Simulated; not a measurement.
**What other settings do to the phonons of BiSb (model cell, started as layered BN type)**

Which inputs matter for the phonons of BiSb (model cell, started as layered BN type), and which break the run?

Program: an electronic-structure code. Level of theory: DFT PBEsol, scalar-relativistic, plane waves, PAW. Results are calculated unless marked as measured.

The structure was built from a prototype and need not be the compound's stable phase.

## Step 1: The structure

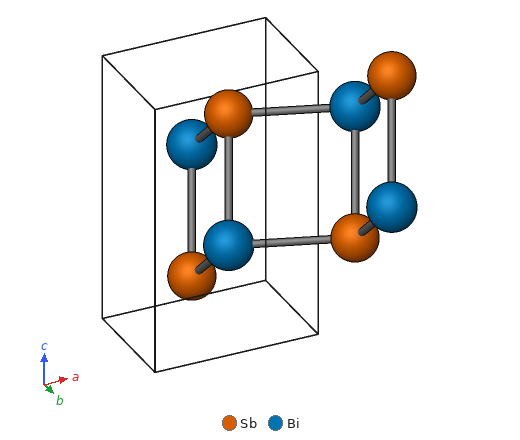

Start, viewed from a free direction; antimony orange, bismuth blue. 2×1×1 cells are drawn.

As a file:

```cif
data_structure
_symmetry_space_group_name_H-M 'P6_3/mmc'
_symmetry_Int_Tables_number 194
_cell_length_a 5.3016
_cell_length_b 5.3016
_cell_length_c 6.3896
_cell_angle_alpha 90.000
_cell_angle_beta 90.000
_cell_angle_gamma 120.000
_cell_volume 155.53
loop_
_atom_site_label
_atom_site_type_symbol
_atom_site_symmetry_multiplicity
_atom_site_Wyckoff_symbol
_atom_site_fract_x
_atom_site_fract_y
_atom_site_fract_z
_atom_site_occupancy
Sb1 Sb 2 c 0.33333 0.66667 0.25000 1
Bi1 Bi 2 d 0.66667 0.33333 0.25000 1
```

## Step 2: Modes at Γ

The cell comes from relaxations at this level that are not shown. The zone centre comes first: it holds the modes that light can see, as far as symmetry allows. No field response is asked, since the mesh shows no gap.

Input file input.yaml:

```yaml
crystal:
  lattice:
    - [5.3016348868, -3.0982e-06, 0.0]
    - [-2.6508147603, 4.5913520427, 0.0]
    - [0.0, 0.0, 6.3896325225]
  atoms:
    - { symbol: Sb, position: [0.3333333333, 0.6666666667, 0.25] }
    - { symbol: Sb, position: [0.6666666667, 0.3333333333, 0.75] }
    - { symbol: Bi, position: [0.6666666667, 0.3333333333, 0.25] }
    - { symbol: Bi, position: [0.3333333333, 0.6666666667, 0.75] }
kpoints:
  mp_grid: { grid: [12, 12, 6] }
hamiltonian:
  xc: pbesol
scf:
  occupations: { method: methfessel_paxton, width: 0.2 }
output:
  eigenvalues: true
phonons:
  method: dfpt
```

Launch:

```sh
$ dft run input.yaml --threads 4 --pin off --max-ram 7168MiB --backend cpu --events-out ev --progress --plain --runs-dir out
```

Numbers of over 12 decimals in the logs are rounded to 6 here.

The log of the run:

```text
Engine: dft, aarch64-unknown-linux-gnu
Pseudopotentials: kind: paw
Pseudopotential: Sb, paw, valence charge 15, recommended cutoff 420 eV (normal), Sb.paw
Pseudopotential: Bi, paw, valence charge 15, recommended cutoff 420 eV (normal), Bi.paw
Functional definition: PBEsol
  exchange = pbesol_x
  correlation = pbesol_c
Crystal: 4 atoms, lattice volume = 155.534 Å³
Basis set: ecut = 420 eV, 3039 PW (Γ), exchange–correlation on 72×72×96 points (8 copies of the dense FFT grid, shifted against one another)
Bands: 36, of which v1, the nominal top of the filled ones, is band 30 counted from 1 (29 counted from 0)
Symmetry: 24 space group operations
k-points: 242 of 864 (irreducible under 2 space group operations, time reversal used)
Non-local potential: Sb, projectors of the file, l = 0: 2, l = 1: 2, l = 2: 2, l = 3: 2
Non-local potential: Bi, projectors of the file, l = 0: 2, l = 1: 2, l = 2: 2, l = 3: 2
PAW form: soft (Blöchl's): semilocal exchange-correlation on the pseudo side does not see the compensation charge
PAW frozen core: Sb, regenerated for the run's functional, and the local potential with it (the file was generated under x = pbe(κ = 0.804, μ = 0.219515), c = pbe(β = 0.066725))
PAW frozen core: Bi, regenerated for the run's functional, and the local potential with it (the file was generated under x = pbe(κ = 0.804, μ = 0.219515), c = pbe(β = 0.066725))
PAW one-centre angular grid: Sb, 590 points (default); XC on 64 Gauss nodes
PAW one-centre angular grid: Bi, 590 points (default); XC on 64 Gauss nodes
Initial density: superposition of atomic densities (neutral atoms: chi_scale 0, normalization atom), corrected by the library's trained network
Initial wavefunctions: pseudopotential atomic-orbital guess
Functional: x = pbesol(κ = 0.804, μ = 0.123457), c = pbesol(β = 0.046)
SCF iter   1: F=—  HF=-37299.461238 eV  |F-HF|=—  |Δ(HF+E_count)|=         —  Δρ=2.05e-3  dr2=5.52e-3  ethr=1.77e-3  ⟨swp⟩=6.5  Hψ=36006  notcnv=0
preconditioner: auto → LDOS  [metal: Δε(μ)=0.013 eV  Ē_g=7.782 eV  σ=0.200 eV  W_gap=0.05  n_scr=22 (ndim 8)  ℏωp=13.3 eV  f_vac=0.129  D(μ)=2.30/eV (n_scr^D=8)  β→1.0]
SCF iter   2: F=—  HF=-37299.459067 eV  |F-HF|=—  |Δ(HF+E_count)|=   2.17e-3  S|Δr|=    0.00e0  Δρ=5.98e-4  dr2=6.64e-4  ethr=9.20e-6  ⟨swp⟩=2.0  Hψ=18015  notcnv=0
SCF iter   3: F=—  HF=-37299.458859 eV  |F-HF|=—  |Δ(HF+E_count)|=   2.08e-4  S|Δr|=    0.00e0  Δρ=2.61e-4  dr2=9.13e-5  ethr=1.11e-6  ⟨swp⟩=2.0  Hψ=15883  notcnv=0
SCF iter   4: F=—  HF=-37299.458842 eV  |F-HF|=—  |Δ(HF+E_count)|=   1.63e-5  S|Δr|=    0.00e0  Δρ=5.76e-5  dr2=1.38e-5  ethr=1.52e-7  ⟨swp⟩=2.0  Hψ=15893  notcnv=0
SCF iter   5: F=—  HF=-37299.458839 eV  |F-HF|=—  |Δ(HF+E_count)|=   3.48e-6  S|Δr|=    0.00e0  Δρ=1.84e-5  dr2=1.14e-6  ethr=2.30e-8  ⟨swp⟩=2.0  Hψ=10029  notcnv=0
SCF iter   6: F=—  HF=-37299.458835 eV  |F-HF|=—  |Δ(HF+E_count)|=   3.90e-6  S|Δr|=    0.00e0  Δρ=1.63e-6  dr2=1.04e-8  ethr=1.90e-9  ⟨swp⟩=3.0  Hψ=17453  notcnv=0
SCF iter   7: F=—  HF=-37299.458835 eV  |F-HF|=—  |Δ(HF+E_count)|=   3.90e-9  S|Δr|=    0.00e0  Δρ=3.34e-7  dr2=1.83e-10  ethr=1.74e-11  ⟨swp⟩=3.0  Hψ=17224  notcnv=0
SCF iter   8: F=—  HF=-37299.458835 eV  |F-HF|=—  |Δ(HF+E_count)|=  3.06e-10  S|Δr|=    0.00e0  Δρ=9.15e-8  dr2=2.15e-11  ethr=1.00e-12  ⟨swp⟩=3.0  Hψ=15861  notcnv=0
SCF iter   9: F=-37299.458835 eV  HF=-37299.458835 eV  |F-HF|=0.00e0  |Δ(HF+E_count)|=  1.46e-11  S|Δr|=    0.00e0  Δρ=2.64e-8  dr2=8.64e-13  ethr=1.00e-12  ⟨swp⟩=9.2  Hψ=45545  notcnv=0
SCF 1 converged in 9 iterations: F = -37299.458835 eV  dr2 = 8.64e-13
  greatest PAW one-centre occupation: 0.996 electrons in one spin orbital (limit 2), on the Sb atom at site 1 (counted from 0), in its partial waves of l = 2
DFPT response loops at Γ: preconditioner auto → Kerker (q_TF=auto, 2.328 Å⁻¹) (partly filled bands, converged f_vac=0.137); β = 1.00, the filter's whole step (`scf.mixing.beta` (0.50) is not read by the response loops under this deck's `scf.mixing.preconditioner`; to damp them name `kerker` or `kerker_dos`, under which they read `scf.mixing.beta`, and type it under 1.00, their step now; both keys bind the ground state too); Broyden in place of MSR1
SCF converged after 9 iterations
Stability not checked: this state was not tested for a lower state beside it, because cold or Methfessel-Paxton smearing, or corrected tetrahedra, fill the levels in a way that the test cannot read (fill_not_monotonic; see scf.lower_state_search)
Free energy (F): -37299.458835 eV
Harris-Foulkes:  -37299.458835 eV  (|F-HF|=0.00e0)
Internal energy: -37299.455222 eV  (E = F + TS)
E sigma→0 (E₀):  -37299.457931 eV
Entropy (-TS):   -0.003613 eV (-0.903 meV/atom)
Fermi energy:    7.699587 eV
Step filling:    the computed levels leave a gap of 0.0049 eV = 0.0 smearing widths at the electron count; against every level under it full and every level over it empty, smearing changes F+E_penalty+E_count by -3.038 meV and its σ→0 estimate by -2.134 meV
--- Per-component energies (eV) ---
  E_band       = -690.019829
  E_kinetic    = 1019.505721
  E_local      = -7338.215154  (includes V_loc(G=0)·N_el)
  E_nonlocal   = 1851.537624
  E_hartree    = 2909.625486
  E_xc         = -574.874531
  E_vxc        = -480.549218  (∫ρ·V_xc dr)
  E_paw        = -30017.502068  (= ΣΔE_a)
  E_vpaw       = -1561.548816  (= ΣTr[D̂ρ^β])
  E_aug_tail   = -0.000922  (compensation charges beyond the density's cutoff)
  E_ewald      = -5150.374595
  E_core_change = 0.843218  (= ΣΔE_core)
  E_smearing   = -0.003613  (= −TS)
  E_closure    = -0.000000  (closes the sum)
  Σ components = -37299.458835   (vs F -37299.458835, Δ=0.00e0)
--- Band table (eV; the first three rows and the last of 242) ---
  k-point 0: bands = [... 26 lower, 4.1820, 5.9701, 5.9897, 5.9897, 7.7519, 7.7519, 9.9024, 9.9024, ... 2 higher]
  k-point 1: bands = [... 26 lower, 4.2722, 5.8165, 5.8165, 6.4919, 7.8470, 7.8470, 9.6551, 9.6551, ... 2 higher]
  k-point 2: bands = [... 26 lower, 4.5332, 5.4029, 5.4029, 7.6058, 7.9599, 8.1266, 8.1266, 9.1210, ... 2 higher]
  k-point 241: bands = [... 26 lower, 6.7070, 6.7070, 6.8591, 6.8591, 7.9047, 7.9047, 8.5968, 8.5968, ... 2 higher]
--- Phonons (Γ-DFPT): 4 representative perturbations + reference, on 242 of 864 k-points (Σ response iterations 12) ---
  k mesh reduced under 2 symmetry operations, with k and −k counted as one. Each operation leaves every solved perturbation unchanged. A smaller set is not used because it would not reduce the number of displacements times k-points to solve
  ASR residual: 3.123e-5 → 0.000e0 eV/Å²; symmetrization residual: 1.808e-4 eV/Å²
  ASR residual per site (eV/Å²): 3.12e-5 3.12e-5 2.22e-5 2.22e-5
  Γ frequencies (cm⁻¹): -81.10 -15.40 -15.40 0.00 0.00 0.00 40.17 93.31 98.70 98.70 117.55 117.55
  non-analytic LO–TO correction: not included (Born effective charges unavailable; polar crystals: no LO–TO splitting at Γ)
```

The job ended after 2.8 min (4 threads of Arm Neoverse V2, shared host; peak memory 4.4 GiB; 11 min of CPU time).

Reading the cycles: dr2 is the Hartree energy of the density residual (eV), the measure of convergence; HF is the Harris–Foulkes estimate of the energy, which meets the free energy F at convergence.

Numbers from this step:

| Property | Result |
| --- | --- |
| volume per atom | 38.88 Å³ |
| gap on the k-mesh | 0 eV |
| sum-rule residual before enforcement | 3.12e-5 eV/Å² |
| point group | 6/mmm |
| highest optical mode at the zone centre (no LO-TO term) | 117.5 cm⁻¹ |
| lowest optical zone-centre mode | -81.1 cm⁻¹ |

Patterns of degenerate modes are one choice out of their space. Modes at Γ, with each element's share of the kinetic energy (negative means imaginary):

```csv
mode,frequency (cm⁻¹),symmetry,Sb %,Bi %
1,-81.1,A2u,63,37
2,-15.4,E2g,39,61
3,-15.4,E2g,39,61
4,0.0,acoustic,37,63
5,0.0,acoustic,37,63
6,0.0,acoustic,37,63
7,40.2,B1g,32,68
8,93.3,B1g,68,32
9,98.7,E2g,61,39
10,98.7,E2g,61,39
11,117.5,E1u,63,37
12,117.5,E1u,63,37
```

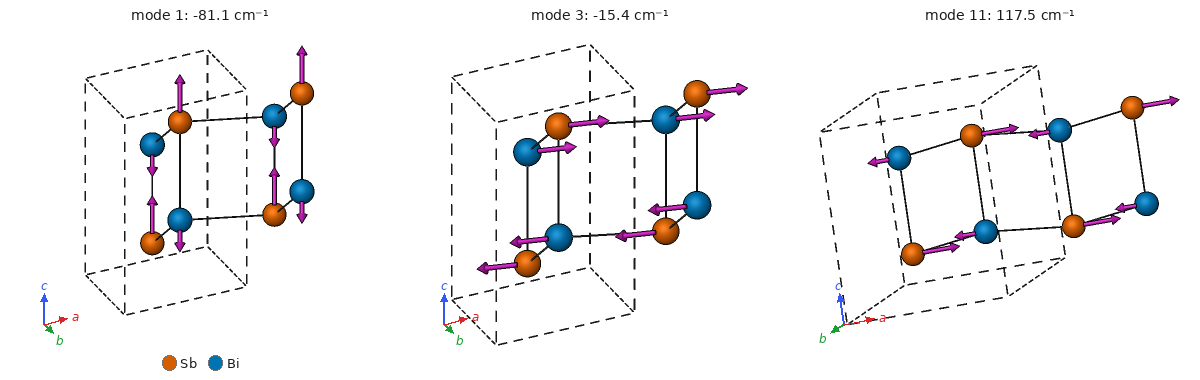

Displacement patterns of modes 1, 3 and 11 at Γ; arrows are exaggerated. 2×1×1 cells are drawn.

Before it was imposed, the acoustic sum rule was missed by 3.1e-5 eV/Å². Small misses are needed for a sound result but don't prove that mesh and cutoff are converged. The lowest optical mode is imaginary, 81.1i cm⁻¹, so the energy falls along it.

## Step 3: Phonons on a q mesh

The mesh has a single point along some directions, so zone-edge points there are not solved. Linear response on a 2×2×1 q mesh gives force constants as far as a supercell of that size would.

Edit input.yaml of step 2 so:

```diff
@@ -20 +20,9 @@
   method: dfpt
+  qmesh: [2, 2, 1]
+  temperatures: { t_max: 1000, t_step: 50 }
+  qpath:
+    path:
+      - [[0.0, 0.0, 0.0], [0.5, 0.0, 0.0], [0.33333333, 0.33333333, 0.0], [0.0, 0.0, 0.0], [0.0, 0.0, 0.5], [0.5, 0.0, 0.5], [0.33333333, 0.33333333, 0.5], [0.0, 0.0, 0.5]]
+      - [[0.5, 0.0, 0.5], [0.5, 0.0, 0.0]]
+      - [[0.33333333, 0.33333333, 0.5], [0.33333333, 0.33333333, 0.0]]
+    npoints: 10
```

The log of the run:

```text
[...]
Crystal: 4 atoms, lattice volume = 155.534 Å³
Basis set: ecut = 420 eV, 3039 PW (Γ), exchange–correlation on 72×72×96 points (8 copies of the dense FFT grid, shifted against one another)
Bands: 36, of which v1, the nominal top of the filled ones, is band 30 counted from 1 (29 counted from 0)
Symmetry: 24 space group operations
k-points: 76 of 864
[...]
SCF iter   1: F=—  HF=-37299.461095 eV  |F-HF|=—  |Δ(HF+E_count)|=         —  Δρ=2.06e-3  dr2=5.56e-3  ethr=1.77e-3  ⟨swp⟩=6.6  Hψ=11332  notcnv=0
[...]
SCF iter   9: F=-37299.458835 eV  HF=-37299.458835 eV  |F-HF|=3.64e-11  |Δ(HF+E_count)|=  2.18e-11  S|Δr|=    0.00e0  Δρ=2.52e-8  dr2=1.40e-12  ethr=1.00e-12  ⟨swp⟩=8.9  Hψ=14313  notcnv=0
SCF 1 converged in 9 iterations: F = -37299.458835 eV  dr2 = 1.40e-12
[...]
phonons: the bands overlap, so this run is a metal and interpolates without the dipole-dipole term. If the crystal is really an insulator or semiconductor, its LO-TO splitting is missing
NSCF: frozen V_eff on 76 k-points
WARN: eigensolver did not converge in 8 slots of this pass, the one above among them; of largest residual over every band (k=44): 1 band(s) unlocked (lowest unlocked band 35, counted from 0; max residual 1.66e-4 eV among the unlocked bands, 1.66e-4 eV over every band); of lowest unlocked band (k=2): band 35
[...]
DFPT response loops at q = (0, 0, 0) (fractional): preconditioner auto → Kerker (q_TF=auto, 2.328 Å⁻¹) (partly filled bands, converged f_vac=0.137); β = 1.00, the filter's whole step (`scf.mixing.beta` (0.50) is not read by the response loops under this deck's `scf.mixing.preconditioner`; to damp them name `kerker` or `kerker_dos`, under which they read `scf.mixing.beta`, and type it under 1.00, their step now; both keys bind the ground state too); Broyden in place of MSR1
[...]
SCF converged after 9 iterations
[...]
Free energy (F): -37299.458835 eV
[...]
Internal energy: -37299.455222 eV  (E = F + TS)
E sigma→0 (E₀):  -37299.457931 eV
Entropy (-TS):   -0.003613 eV (-0.903 meV/atom)
Fermi energy:    7.699587 eV
[...]
--- Band table (eV; the first three rows and the last of 76) ---
  k-point 0: bands = [... 26 lower, 4.1820, 5.9701, 5.9897, 5.9897, 7.7519, 7.7519, 9.9024, 9.9024, ... 2 higher]
  k-point 1: bands = [... 26 lower, 4.2722, 5.8165, 5.8165, 6.4919, 7.8470, 7.8470, 9.6551, 9.6551, ... 2 higher]
  k-point 2: bands = [... 26 lower, 4.5332, 5.4029, 5.4029, 7.6058, 7.9599, 8.1266, 8.1266, 9.1210, ... 2 higher]
  k-point 75: bands = [... 26 lower, 7.1643, 7.1643, 7.3168, 7.3168, 7.7480, 7.7480, 8.2271, 8.2271, ... 2 higher]
--- Phonons (Γ-DFPT): 4 representative perturbations + reference (Σ response iterations 12) ---
  ASR residual: 2.394e-5 → 0.000e0 eV/Å²; symmetrization residual: 6.868e-5 eV/Å²
  ASR residual per site (eV/Å²): 2.39e-5 2.39e-5 1.96e-5 1.96e-5
[...]
--- Phonons (arbitrary-q DFPT): 2 irreducible q on the 2×2×1 mesh ---
  q = [0.0000, 0.0000, 0.0000] (star 1, of the zone-centre solve; hermiticity 4.06e-5, symmetrization 2.09e-6): -81.10 -15.40 -15.40 -0.00 -0.00 0.00 40.17 93.31 98.70 98.70 117.55 117.55
  q = [0.0000, -0.5000, 0.0000] (star 3, 6 solved perturbations in 1528 linear systems a pass and spin channel, the states on 296 of 864 k-point pairs; hermiticity 8.63e-5, symmetrization 1.79e-5): -9.39 23.53 25.48 36.18 48.86 68.16 72.71 73.31 75.61 97.46 105.74 107.25
  sum rule: each row above includes the acoustic sum rule's correction from the zone centre's row sums; it moved no ω² by more than (0.23 cm⁻¹)²
  mesh force constants: q→R imaginary residual 1.15e-17; ASR residual 2.394e-5 → 0.000e0 eV/Å²; symmetrization residual 4.441e-15 eV/Å²
  interpolated dispersion: 93 rows × 12 modes
  density of states and harmonic sums: on the 14×14×10 q-mesh, interpolated from the force constants of a 2×2×1 supercell (no non-analytic term)
  largest difference from the sums on the solved wave vectors: F 4.58e-1 eV, S 5.81e-4 and C_V 1.24e-4 eV/K
  zero-point energy: 0.044470 eV/cell   skipped modes (ω ≤ 0): 158, of them read as no rigid motion or as one in doubt: 155 (8.112e-1 modes/cell left out, lowest -81.10 cm⁻¹)   left out of the sums: 6.77e-2 of the cell's modes: C_V's classical limit lies that fraction below 3 k_B per atom; for a crystal, a wire or a layer, F and S can be off by more, and a phonons.interpolated_qmesh denser along its periods is the remedy for the sampling
```

It took 6.1 min on 4 threads; peak memory 4.1 GiB.

This step gave:

```
sum-rule residual before enforcement                          : 2.39e-5 eV/Å²
lowest mode on the q mesh (acoustic modes at Γ apart)         : -81.1 cm⁻¹
highest frequency at a solved wavevector (no LO-TO term at Γ) : 117.5 cm⁻¹
```

Frequencies (cm⁻¹) solved at each irreducible wavevector; negative means imaginary. Frequencies by wavevector, by row:

```csv
q in reciprocal lattice units,star,mode 1,mode 2,mode 3,mode 4,mode 10,mode 11,mode 12
0 0 0,1,-81.1,-15.4,-15.4,0,98.7,117.5,117.5
0 -0.5 0,3,-9.4,23.5,25.5,36.2,97.5,105.7,107.2
```

Symmetry leaves 2 wavevectors to solve. The lowest mode among them, the acoustic zeros apart, lies at Γ and is imaginary, 81.1i cm⁻¹, so the energy falls along it.

(Part 1 of 2 ends here.)

[Logs are printed without paths, hosts, clocks, repeated set-up lines and the standing remarks that a program may print on its own settings, such as how far it seeks lower states.]

[Hosts, paths, dates, database ids (printed as entryN), source tags and the programs' standing remarks are cut or masked in the printed files.]
